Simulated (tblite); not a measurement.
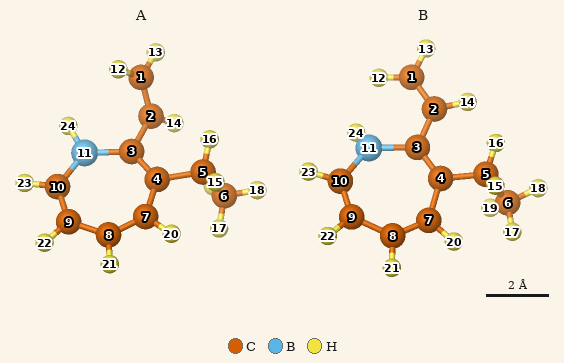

Two geometries of C10H13B, drawn at one scale. One is the start of a relaxation, the other its converged end. A ball-and-stick model, seen at a tilt.

Level of theory: GFN2-xTB geometry optimisation, gas phase in tblite. 

Question: Which one is relaxed?

Answer: Structure A is the relaxed one. After 118 geometry steps the energy has fallen by 1.049 eV. H14 moves most after the best rigid fit: 1.34 Å. By element the largest moves are H 1.34 Å, C 0.45 Å, B 0.21 Å. Near-neighbour distances that change, for instance: C4–C7 1.491 → 1.416 Å, C10–B11 1.584 → 1.521 Å, C8–C9 1.472 → 1.410 Å, C3–C4 1.322 → 1.379 Å. Bond angles that change, for instance: C3–C2–H14 124.8° → 116.4°, C1–C2–H14 112.3° → 119.3°, C9–C10–H23 120.1° → 114.2°. Among other motions, torsion angles change about C2–C3 by about 55°, C5–C6 by about 30°.

Run time: the GFN2-xTB geometry optimisation behind this (24 atoms in its input) took 0.97 s of wall time on 2 threads of Intel Xeon Platinum 8488C, with a peak memory of 0.18 GiB. The host was shared with other jobs, which can slow a run.
